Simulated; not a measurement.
# CH4F2Si: an energy map over angle F1–C2–F3 and angle H5–C2–F3

Aim: map the energy of CH₄F₂Si, SMILES FC(F)[SiH3] over two coordinates, and find its wells, ridges and stiffness.

The runs use an electronic-structure code; RKS PBE-D4/def2-TZVP.

## (1) Where the work starts

SMILES `FC(F)[SiH3]`, 8 atoms, charge 0, spin multiplicity 1.

Atoms are counted from 1 here; the program's logs count them from 0.

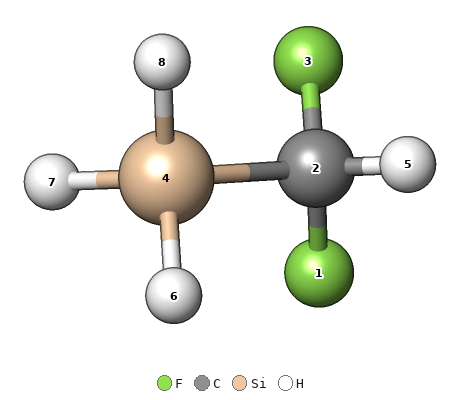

The starting geometry (fluorine green, carbon grey, silicon light orange, hydrogen white); atoms are numbered from 1 in the order of the file.

As a file:

```mol
CH4F2Si
  3D, bonds by distance, orders not assigned

  8  7  0  0  0  0  0  0  0  0999 V2000
    0.9184   -0.8094    1.4798 F   0  0
    0.9147   -0.0074    0.3616 C   0  0
    1.7514   -0.5672   -0.5774 F   0  0
   -0.8781    0.0733   -0.3590 Si  0  0
    1.3462    0.9814    0.6524 H   0  0
   -1.7936    0.6674    0.6729 H   0  0
   -1.3002   -1.3258   -0.6943 H   0  0
   -0.8668    0.9306   -1.5921 H   0  0
  1  2  8  0
  2  3  8  0
  2  4  8  0
  2  5  8  0
  4  6  8  0
  4  7  8  0
  4  8  8  0
M  END
```

This geometry comes from a loose relaxation at PBE in a small basis, which is not shown.

## (2) Geometry optimisation

input.yaml

```yaml
crystal:
  periodic: [false, false, false]
  atoms:
    - { symbol: F, position_ang: [0.918384, -0.809353, 1.479821] }
    - { symbol: C, position_ang: [0.914742, -0.007436, 0.361647] }
    - { symbol: F, position_ang: [1.751394, -0.567179, -0.577394] }
    - { symbol: Si, position_ang: [-0.878071, 0.073321, -0.358985] }
    - { symbol: H, position_ang: [1.346154, 0.981369, 0.652433] }
    - { symbol: H, position_ang: [-1.793574, 0.667371, 0.672888] }
    - { symbol: H, position_ang: [-1.300213, -1.325824, -0.694292] }
    - { symbol: H, position_ang: [-0.866816, 0.930632, -1.592117] }
basis:
  gaussian: { orbitals: def2-TZVP }
hamiltonian:
  xc: pbe
  dispersion: d4
output:
  forces: true
relax:
  f_tol: 0.003
  max_steps: 120
```

The run is started by

```console
$ dft run input.yaml --threads 1 --pin off --max-ram 2560MiB --backend cpu --events-out ev --progress --plain --runs-dir out
```

What it wrote (excerpt; [...] marks lines left out):

```text
Warning: RAYON_NUM_THREADS=1 ignored (pool sized by the plan → 1); use --threads N
[...]
Functional definition: PBE
[...]
920 factors; their error is unknown
[...]
mean field -14405.35706351 eV, -529.3871077822 hartree, gradient 7.0e-5 eV, S^2 0.000000; 0 other end points of the search recorded, 0 dependent functions left out
[...]
reference -14405.35709982 eV, -529.3871091165 hartree; 21, 21 occupied and 133, 133 virtual orbitals, 920 factors
relax step   1: F+E_penalty+E_count = -14405.47758856 eV  Δ(F+E_penalty+E_count) = +0.000e0 eV  max|allowed force component| = 6.429e-1 eV/Å  Δτ_max = 0.0000 Å  (27 SCF iters, accepted)
[...]
relax step   4: F+E_penalty+E_count = -14405.48746448 eV  Δ(F+E_penalty+E_count) = -3.169e-5 eV  max|allowed force component| = 6.854e-3 eV/Å  Δτ_max = 0.0017 Å  (32 SCF iters, accepted)
[...]
relax step   5: F+E_penalty+E_count = -14405.48746824 eV  Δ(F+E_penalty+E_count) = -3.762e-6 eV  max|allowed force component| = 1.908e-3 eV/Å  Δτ_max = 0.0008 Å  (32 SCF iters, accepted)
920 factors; their error is unknown
[...]
mean field -14405.36708474 eV, -529.3874760558 hartree, gradient 6.8e-5 eV, S^2 0.000000; 1 other end points of the search recorded, 0 dependent functions left out
[...]
reference -14405.36712090 eV, -529.3874773845 hartree; 21, 21 occupied and 133, 133 virtual orbitals, 920 factors
Total energy: -14405.48750440 eV, -529.3919013965 hartree
Atom 0 at     0.927148    -0.807219     1.485462 Å, force    -0.000751    -0.001110     0.001479 eV/Å
Atom 1 at     0.904381    -0.002439     0.357155 Å, force     0.000424     0.001908    -0.000802 eV/Å
Atom 2 at     1.764455    -0.565898    -0.572495 Å, force     0.000486    -0.000613    -0.000885 eV/Å
Atom 3 at    -0.885713     0.068795    -0.363284 Å, force     0.000212     0.000484     0.000259 eV/Å
Atom 4 at     1.334701     0.973358     0.646631 Å, force    -0.000247    -0.000237    -0.000020 eV/Å
Atom 5 at    -1.781104     0.667251     0.670498 Å, force     0.000043    -0.000292    -0.000209 eV/Å
Atom 6 at    -1.308450    -1.320844    -0.697436 Å, force     0.000230     0.000111     0.000068 eV/Å
Atom 7 at    -0.863417     0.929897    -1.582530 Å, force    -0.000396    -0.000252     0.000110 eV/Å
Dipole moment:    -0.218490     0.293843    -0.054385 e Å
```

Run time: 23 s. Hardware: 1 thread of Arm Neoverse V2, shared host; peak memory 0.16 GiB.

Relaxation path:

```csv
step,energy from step 1 (eV),largest force component (eV/Å)
1,0.0000,0.6429
2,-0.0083,0.3110
3,-0.0098,0.0304
4,-0.0099,0.0069
5,-0.0099,0.0019
```

Distances of close pairs at the start and the end, largest changes first:

| bond | before (Å) | after (Å) | change (Å) |
| --- | --- | --- | --- |
| C2–H5 | 1.117 | 1.105 | -0.012 |
| F1–C2 | 1.376 | 1.386 | +0.010 |
| C2–F3 | 1.377 | 1.386 | +0.010 |
| Si4–H6 | 1.502 | 1.493 | -0.009 |
| Si4–H8 | 1.502 | 1.493 | -0.009 |
| Si4–H7 | 1.499 | 1.490 | -0.009 |
| C2–Si4 | 1.934 | 1.931 | -0.003 |

## (3) Plan of the scan

First coordinate, angle F1–C2–F3: 15 values from 82.4 to 132.4 °. Second coordinate, angle H5–C2–F3: 15 values from 72 to 142 °.

Nothing else is relaxed (all other coordinates rigid). Energies count from the relaxed molecule at the same level.

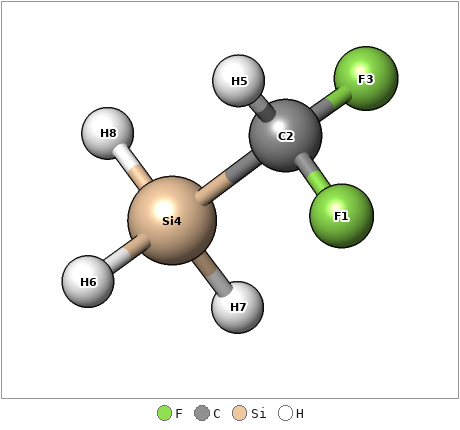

The geometry at angle F1–C2–F3 = 111.0°, angle H5–C2–F3 = 117°.

Of the runs on the grid, 3 are shown in the steps below; the others differ only in the two coordinates.

## (4) Grid point angle F1–C2–F3 = 111.0°, angle H5–C2–F3 = 117°

input.yaml

```yaml
crystal:
  periodic: [false, false, false]
  atoms:
    - { symbol: F, position_ang: [0.870705, -0.753316, 1.521765] }
    - { symbol: C, position_ang: [0.904381, -0.002439, 0.357155] }
    - { symbol: F, position_ang: [1.764455, -0.565898, -0.572495] }
    - { symbol: Si, position_ang: [-0.885713, 0.068795, -0.363284] }
    - { symbol: H, position_ang: [1.18134, 0.988188, 0.761015] }
    - { symbol: H, position_ang: [-1.781104, 0.667251, 0.670498] }
    - { symbol: H, position_ang: [-1.30845, -1.320844, -0.697436] }
    - { symbol: H, position_ang: [-0.863417, 0.929897, -1.58253] }
basis:
  gaussian: { orbitals: def2-TZVP }
hamiltonian:
  xc: pbe
  dispersion: d4
output:
  forces: true
```

The run is started by

```console
$ dft run input.yaml --threads 1 --pin off --max-ram 2560MiB --backend cpu --events-out ev --progress --plain --runs-dir out
```

What it wrote (excerpt; [...] marks lines left out):

```text
Warning: RAYON_NUM_THREADS=1 ignored (pool sized by the plan → 1); use --threads N
[...]
[... 1 set-up line as earlier in the session ...]
[...]
920 factors; their error is unknown
[...]
mean field -14405.23053197 eV, -529.3824578338 hartree, gradient 5.0e-5 eV, S^2 0.000000; 0 other end points of the search recorded, 0 dependent functions left out
[...]
reference -14405.23056809 eV, -529.3824591612 hartree; 21, 21 occupied and 133, 133 virtual orbitals, 920 factors
Total energy: -14405.35129108 eV, -529.3868956494 hartree
Atom 0 at     0.870705    -0.753316     1.521765 Å, force     0.279411    -0.719528    -0.037185 eV/Å
Atom 1 at     0.904381    -0.002439     0.357155 Å, force    -1.151171     0.259920     0.243361 eV/Å
Atom 2 at     1.764455    -0.565898    -0.572495 Å, force     0.072074     0.445231     0.716796 eV/Å
Atom 3 at    -0.885713     0.068795    -0.363284 Å, force     0.002804    -0.114717    -0.141501 eV/Å
Atom 4 at     1.181340     0.988188     0.761015 Å, force     0.837431     0.119931    -0.763992 eV/Å
Atom 5 at    -1.781104     0.667251     0.670498 Å, force     0.021793     0.006328     0.010939 eV/Å
Atom 6 at    -1.308450    -1.320844    -0.697436 Å, force    -0.039904    -0.004322    -0.015064 eV/Å
Atom 7 at    -0.863417     0.929897    -1.582530 Å, force    -0.022438     0.007157    -0.013354 eV/Å
Dipole moment:    -0.192960     0.282263    -0.047884 e Å
```

Run time: 3.7 s. Hardware: 1 thread of Arm Neoverse V2, shared host; peak memory 0.15 GiB.

Energy on the map's scale: 0.14 eV.

## (5) The run at angle F1–C2–F3 = 100.3°, angle H5–C2–F3 = 72°

Changes to input.yaml since step 4:

```diff
@@ -3,3 +3,3 @@
   atoms:
-    - { symbol: F, position_ang: [0.870705, -0.753316, 1.521765] }
+    - { symbol: F, position_ang: [1.03993, -0.905828, 1.399643] }
     - { symbol: C, position_ang: [0.904381, -0.002439, 0.357155] }
@@ -7,3 +7,3 @@
     - { symbol: Si, position_ang: [-0.885713, 0.068795, -0.363284] }
-    - { symbol: H, position_ang: [1.18134, 0.988188, 0.761015] }
+    - { symbol: H, position_ang: [1.744143, 0.698472, 0.200077] }
     - { symbol: H, position_ang: [-1.781104, 0.667251, 0.670498] }
```

The run is started by

```console
$ dft run input.yaml --threads 1 --pin off --max-ram 2560MiB --backend cpu --events-out ev --progress --plain --runs-dir out
```

What it wrote (excerpt; [...] marks lines left out):

```text
Warning: RAYON_NUM_THREADS=1 ignored (pool sized by the plan → 1); use --threads N
[...]
[... 1 set-up line as earlier in the session ...]
[...]
920 factors; their error is unknown
[...]
mean field -14403.78901640 eV, -529.3294831140 hartree, gradient 2.8e-5 eV, S^2 0.000000; 0 other end points of the search recorded, 0 dependent functions left out
[...]
reference -14403.78905223 eV, -529.3294844306 hartree; 21, 21 occupied and 133, 133 virtual orbitals, 920 factors
Total energy: -14403.90832710 eV, -529.3338677012 hartree
Atom 0 at     1.039930    -0.905828     1.399643 Å, force    -0.634163     0.872492     0.623823 eV/Å
Atom 1 at     0.904381    -0.002439     0.357155 Å, force     1.270015    -0.371783    -0.078192 eV/Å
Atom 2 at     1.764455    -0.565898    -0.572495 Å, force     0.706161    -3.788036    -3.936007 eV/Å
Atom 3 at    -0.885713     0.068795    -0.363284 Å, force     0.025356     0.263467     0.307365 eV/Å
Atom 4 at     1.744143     0.698472     0.200077 Å, force    -1.453194     3.076040     3.066704 eV/Å
Atom 5 at    -1.781104     0.667251     0.670498 Å, force    -0.033330    -0.017553    -0.028947 eV/Å
Atom 6 at    -1.308450    -1.320844    -0.697436 Å, force     0.071195    -0.014929     0.018590 eV/Å
Atom 7 at    -0.863417     0.929897    -1.582530 Å, force     0.047960    -0.019697     0.026664 eV/Å
Dipole moment:    -0.241906     0.265329    -0.109887 e Å
```

It took 3.8 s on 1 thread of Arm Neoverse V2, shared host; peak memory 0.15 GiB.

Energy on the map's scale: 1.58 eV.

## (6) The run at angle F1–C2–F3 = 107.4°, angle H5–C2–F3 = 107°

Changes to input.yaml since step 5:

```diff
@@ -3,3 +3,3 @@
   atoms:
-    - { symbol: F, position_ang: [1.03993, -0.905828, 1.399643] }
+    - { symbol: F, position_ang: [0.927804, -0.807827, 1.485015] }
     - { symbol: C, position_ang: [0.904381, -0.002439, 0.357155] }
@@ -7,3 +7,3 @@
     - { symbol: Si, position_ang: [-0.885713, 0.068795, -0.363284] }
-    - { symbol: H, position_ang: [1.744143, 0.698472, 0.200077] }
+    - { symbol: H, position_ang: [1.335264, 0.973244, 0.646175] }
     - { symbol: H, position_ang: [-1.781104, 0.667251, 0.670498] }
```

The run is started by

```console
$ dft run input.yaml --threads 1 --pin off --max-ram 2560MiB --backend cpu --events-out ev --progress --plain --runs-dir out
```

What it wrote (excerpt; [...] marks lines left out):

```text
Warning: RAYON_NUM_THREADS=1 ignored (pool sized by the plan → 1); use --threads N
[...]
[... 1 set-up line as earlier in the session ...]
[...]
920 factors; their error is unknown
[...]
mean field -14405.36708119 eV, -529.3874759251 hartree, gradient 4.6e-5 eV, S^2 0.000000; 0 other end points of the search recorded, 0 dependent functions left out
[...]
reference -14405.36711734 eV, -529.3874772537 hartree; 21, 21 occupied and 133, 133 virtual orbitals, 920 factors
Total energy: -14405.48749875 eV, -529.3919011890 hartree
Atom 0 at     0.927804    -0.807827     1.485015 Å, force    -0.004202     0.003563     0.003590 eV/Å
Atom 1 at     0.904381    -0.002439     0.357155 Å, force     0.007033    -0.002715    -0.002006 eV/Å
Atom 2 at     1.764455    -0.565898    -0.572495 Å, force     0.000428    -0.001022    -0.006828 eV/Å
Atom 3 at    -0.885713     0.068795    -0.363284 Å, force     0.000026     0.000525     0.001222 eV/Å
Atom 4 at     1.335264     0.973244     0.646175 Å, force    -0.003403     0.000020     0.003943 eV/Å
Atom 5 at    -1.781104     0.667251     0.670498 Å, force    -0.000079    -0.000290    -0.000265 eV/Å
Atom 6 at    -1.308450    -1.320844    -0.697436 Å, force     0.000370     0.000159     0.000103 eV/Å
Atom 7 at    -0.863417     0.929897    -1.582530 Å, force    -0.000171    -0.000239     0.000242 eV/Å
Dipole moment:    -0.218733     0.294004    -0.054400 e Å
```

It took 3.7 s on 1 thread of Arm Neoverse V2, shared host; peak memory 0.15 GiB.

That is 0.00 eV from the zero.

## (7) All points together

225 points were computed. Energies in eV, from the relaxed molecule at the same level:

```
angle H5–C2–F3 (°) ↓, angle F1–C2–F3 (°) →  82.4  86.0  89.6  93.2  96.7  100.3  103.9  107.4  111.0  114.6  118.2  121.7  125.3  128.9  132.4
                                       142  2.21  1.79  1.49  1.28  1.16   1.10   1.10   1.15   1.25   1.41   1.61   1.85   2.14   2.48   2.85
                                       137  1.98  1.56  1.25  1.03  0.90   0.83   0.82   0.85   0.94   1.08   1.26   1.47   1.74   2.05   2.40
                                       132  1.79  1.36  1.04  0.82  0.68   0.60   0.57   0.60   0.67   0.79   0.95   1.15   1.39   1.68   2.00
                                       127  1.64  1.20  0.88  0.65  0.50   0.41   0.37   0.39   0.45   0.55   0.69   0.87   1.10   1.36   1.65
                                       122  1.52  1.08  0.75  0.52  0.36   0.26   0.22   0.22   0.27   0.36   0.49   0.65   0.85   1.09   1.36
                                       117  1.45  1.00  0.67  0.43  0.26   0.16   0.10   0.10   0.14   0.21   0.33   0.47   0.66   0.88   1.13
                                       112  1.41  0.96  0.63  0.38  0.21   0.10   0.04   0.02   0.05   0.12   0.22   0.36   0.53   0.73   0.96
                                       107  1.42  0.97  0.63  0.38  0.21   0.09   0.02   0.00   0.02   0.08   0.17   0.29   0.45   0.64   0.85
                                       102  1.48  1.02  0.68  0.43  0.25   0.13   0.05   0.03   0.04   0.09   0.17   0.29   0.43   0.61   0.81
                                        97  1.58  1.13  0.78  0.53  0.34   0.22   0.14   0.11   0.11   0.16   0.23   0.34   0.48   0.65   0.84
                                        92  1.74  1.28  0.94  0.68  0.49   0.36   0.28   0.25   0.25   0.29   0.36   0.46   0.59   0.75   0.93
                                        87  1.95  1.50  1.15  0.89  0.70   0.57   0.49   0.45   0.45   0.48   0.55   0.64   0.77   0.92   1.10
                                        82  2.22  1.77  1.42  1.16  0.97   0.84   0.75   0.71   0.71   0.74   0.81   0.90   1.02   1.17   1.34
                                        77  2.55  2.10  1.75  1.49  1.31   1.17   1.09   1.05   1.05   1.08   1.14   1.23   1.35   1.50   1.67
                                        72  2.95  2.49  2.15  1.89  1.71   1.58   1.50   1.46   1.45   1.49   1.55   1.64   1.76   1.90   2.07
```

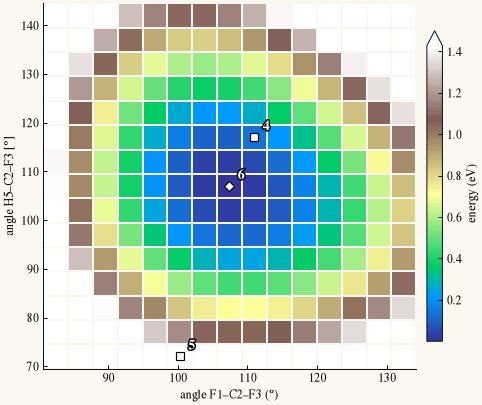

The map; numbers mark the steps of this session that print a point's run. The picture shows one coloured cell a grid point, one colour for all values above the top of the scale.

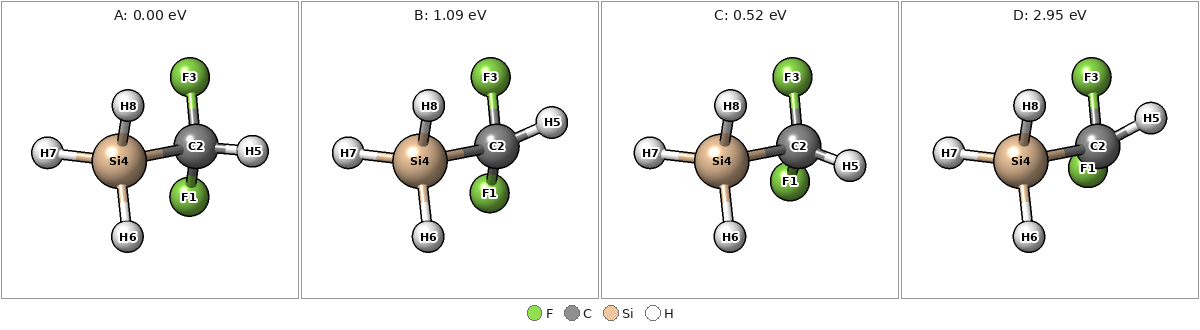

Structures on the grid, at one scale: A at angle F1–C2–F3 = 107.4°, angle H5–C2–F3 = 107°; B at angle F1–C2–F3 = 103.9°, angle H5–C2–F3 = 77°; C at angle F1–C2–F3 = 93.2°, angle H5–C2–F3 = 122°; D at angle F1–C2–F3 = 82.4°, angle H5–C2–F3 = 72°.

The dipole moment (D) at each point:

| angle H5–C2–F3 (°) ↓, angle F1–C2–F3 (°) → | 82.4 | 86.0 | 89.6 | 93.2 | 96.7 | 100.3 | 103.9 | 107.4 | 111.0 | 114.6 | 118.2 | 121.7 | 125.3 | 128.9 | 132.4 |
| --- | --- | --- | --- | --- | --- | --- | --- | --- | --- | --- | --- | --- | --- | --- | --- |
| 142 | 2.43 | 2.35 | 2.26 | 2.16 | 2.06 | 1.95 | 1.84 | 1.72 | 1.60 | 1.48 | 1.35 | 1.23 | 1.10 | 0.98 | 0.86 |
| 137 | 2.44 | 2.36 | 2.26 | 2.17 | 2.07 | 1.96 | 1.85 | 1.74 | 1.62 | 1.49 | 1.37 | 1.25 | 1.12 | 0.99 | 0.88 |
| 132 | 2.45 | 2.36 | 2.27 | 2.18 | 2.08 | 1.97 | 1.86 | 1.75 | 1.63 | 1.51 | 1.39 | 1.26 | 1.14 | 1.01 | 0.89 |
| 127 | 2.45 | 2.37 | 2.28 | 2.19 | 2.09 | 1.98 | 1.87 | 1.76 | 1.64 | 1.52 | 1.40 | 1.28 | 1.15 | 1.03 | 0.91 |
| 122 | 2.46 | 2.38 | 2.29 | 2.19 | 2.09 | 1.99 | 1.88 | 1.77 | 1.65 | 1.53 | 1.41 | 1.29 | 1.16 | 1.04 | 0.92 |
| 117 | 2.47 | 2.38 | 2.29 | 2.20 | 2.10 | 1.99 | 1.89 | 1.77 | 1.66 | 1.54 | 1.42 | 1.30 | 1.17 | 1.05 | 0.93 |
| 112 | 2.47 | 2.39 | 2.30 | 2.20 | 2.10 | 2.00 | 1.89 | 1.78 | 1.66 | 1.54 | 1.42 | 1.30 | 1.18 | 1.05 | 0.93 |
| 107 | 2.47 | 2.39 | 2.30 | 2.20 | 2.10 | 2.00 | 1.89 | 1.78 | 1.66 | 1.54 | 1.42 | 1.30 | 1.18 | 1.05 | 0.93 |
| 102 | 2.46 | 2.38 | 2.29 | 2.20 | 2.10 | 2.00 | 1.89 | 1.78 | 1.66 | 1.54 | 1.42 | 1.30 | 1.17 | 1.05 | 0.93 |
| 97 | 2.45 | 2.37 | 2.29 | 2.19 | 2.09 | 1.99 | 1.88 | 1.77 | 1.65 | 1.53 | 1.41 | 1.29 | 1.17 | 1.04 | 0.92 |
| 92 | 2.44 | 2.36 | 2.27 | 2.18 | 2.08 | 1.97 | 1.87 | 1.76 | 1.64 | 1.52 | 1.40 | 1.28 | 1.15 | 1.03 | 0.90 |
| 87 | 2.41 | 2.33 | 2.25 | 2.15 | 2.06 | 1.95 | 1.84 | 1.73 | 1.62 | 1.50 | 1.38 | 1.26 | 1.13 | 1.01 | 0.88 |
| 82 | 2.37 | 2.30 | 2.21 | 2.12 | 2.02 | 1.92 | 1.81 | 1.70 | 1.59 | 1.47 | 1.35 | 1.23 | 1.10 | 0.98 | 0.85 |
| 77 | 2.32 | 2.24 | 2.16 | 2.07 | 1.97 | 1.87 | 1.76 | 1.66 | 1.54 | 1.43 | 1.31 | 1.19 | 1.06 | 0.94 | 0.81 |
| 72 | 2.24 | 2.17 | 2.09 | 2.00 | 1.90 | 1.80 | 1.70 | 1.59 | 1.48 | 1.37 | 1.25 | 1.13 | 1.01 | 0.88 | 0.76 |

The largest force on an atom (eV/Å) at each point:

| angle H5–C2–F3 (°) ↓, angle F1–C2–F3 (°) → | 82.4 | 86.0 | 89.6 | 93.2 | 96.7 | 100.3 | 103.9 | 107.4 | 111.0 | 114.6 | 118.2 | 121.7 | 125.3 | 128.9 | 132.4 |
| --- | --- | --- | --- | --- | --- | --- | --- | --- | --- | --- | --- | --- | --- | --- | --- |
| 142 | 6.6 | 5.1 | 3.9 | 3.5 | 3.4 | 3.3 | 3.2 | 3.3 | 3.5 | 3.8 | 4.0 | 4.3 | 5.1 | 6.0 | 7.0 |
| 137 | 6.6 | 5.0 | 3.8 | 3.1 | 2.9 | 2.8 | 2.8 | 2.9 | 3.1 | 3.3 | 3.5 | 3.8 | 4.5 | 5.4 | 6.2 |
| 132 | 6.5 | 4.9 | 3.7 | 2.8 | 2.5 | 2.4 | 2.3 | 2.4 | 2.6 | 2.8 | 3.1 | 3.5 | 4.0 | 4.8 | 5.6 |
| 127 | 6.4 | 4.8 | 3.6 | 2.7 | 2.1 | 1.9 | 1.9 | 2.0 | 2.1 | 2.4 | 2.8 | 3.2 | 3.7 | 4.3 | 4.9 |
| 122 | 6.4 | 4.8 | 3.5 | 2.6 | 1.9 | 1.5 | 1.4 | 1.5 | 1.6 | 2.0 | 2.5 | 3.0 | 3.5 | 4.0 | 4.6 |
| 117 | 6.3 | 4.7 | 3.5 | 2.5 | 1.8 | 1.2 | 0.9 | 1.0 | 1.2 | 1.7 | 2.2 | 2.7 | 3.3 | 3.8 | 4.4 |
| 112 | 6.4 | 4.7 | 3.5 | 2.5 | 1.7 | 1.0 | 0.6 | 0.5 | 0.8 | 1.3 | 1.9 | 2.5 | 3.1 | 3.7 | 4.2 |
| 107 | 6.4 | 4.8 | 3.5 | 2.5 | 1.7 | 1.1 | 0.5 | 0.0 | 0.6 | 1.1 | 1.7 | 2.3 | 2.9 | 3.5 | 4.1 |
| 102 | 6.4 | 4.8 | 3.5 | 2.5 | 1.8 | 1.3 | 0.8 | 0.6 | 0.6 | 1.1 | 1.6 | 2.2 | 2.8 | 3.4 | 4.0 |
| 97 | 6.6 | 5.0 | 3.7 | 2.8 | 2.0 | 1.5 | 1.2 | 1.1 | 1.1 | 1.3 | 1.6 | 2.2 | 2.8 | 3.4 | 3.9 |
| 92 | 6.8 | 5.2 | 4.0 | 3.1 | 2.5 | 2.0 | 1.8 | 1.8 | 1.7 | 1.8 | 2.0 | 2.2 | 2.7 | 3.3 | 3.9 |
| 87 | 7.1 | 5.6 | 4.5 | 3.6 | 3.1 | 2.7 | 2.5 | 2.4 | 2.4 | 2.5 | 2.7 | 2.8 | 3.0 | 3.3 | 3.9 |
| 82 | 7.5 | 6.1 | 5.0 | 4.3 | 3.8 | 3.5 | 3.3 | 3.3 | 3.3 | 3.4 | 3.5 | 3.6 | 3.8 | 3.9 | 4.1 |
| 77 | 8.1 | 6.8 | 5.8 | 5.1 | 4.7 | 4.4 | 4.3 | 4.3 | 4.3 | 4.3 | 4.4 | 4.6 | 4.7 | 4.9 | 5.0 |
| 72 | 8.8 | 7.6 | 6.7 | 6.1 | 5.7 | 5.5 | 5.4 | 5.4 | 5.4 | 5.5 | 5.6 | 5.7 | 5.8 | 6.0 | 6.1 |

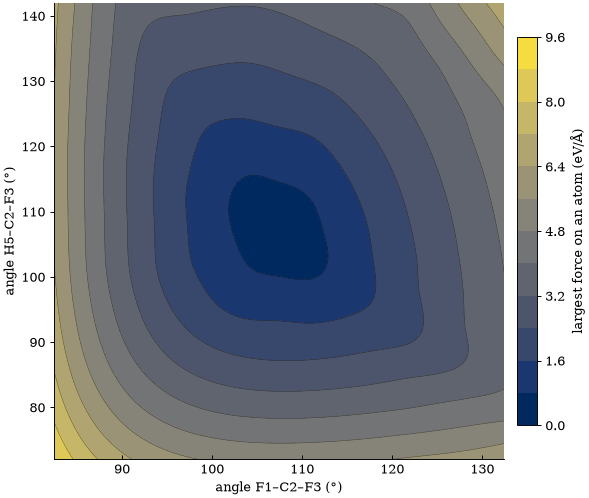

The largest force on an atom over the grid. The picture shows filled contours.

## (8) What came out

| quantity | value |
| --- | --- |
| lowest point | angle F1–C2–F3 = 107.4°, angle H5–C2–F3 = 107°, 0.00 eV |
| highest computed point | angle F1–C2–F3 = 82.4°, angle H5–C2–F3 = 72°, 2.95 eV above the lowest |
| dipole moment (D) | 0.76 at angle F1–C2–F3 = 132.4°, angle H5–C2–F3 = 72° to 2.47 at angle F1–C2–F3 = 82.4°, angle H5–C2–F3 = 112°; 1.78 at the lowest point |
| largest force on an atom (eV/Å) | 0.0 at angle F1–C2–F3 = 107.4°, angle H5–C2–F3 = 107° to 8.8 at angle F1–C2–F3 = 82.4°, angle H5–C2–F3 = 72°; 0.0 at the lowest point |
| time for the whole task | 15 min on 1 thread, shared host |

In words: The lowest computed point is at angle F1–C2–F3 = 107.4°, angle H5–C2–F3 = 107°, 0.00 eV from the relaxed molecule at the same level. No other kind of well shows on this grid. The highest computed point, angle F1–C2–F3 = 82.4°, angle H5–C2–F3 = 72°, lies 2.95 eV above the lowest. Round the minimum the valley is somewhat tilted: raising angle F1–C2–F3 shifts the best value of angle H5–C2–F3 downwards (coupling k₁₂/√(k₁₁k₂₂) about 0.2).
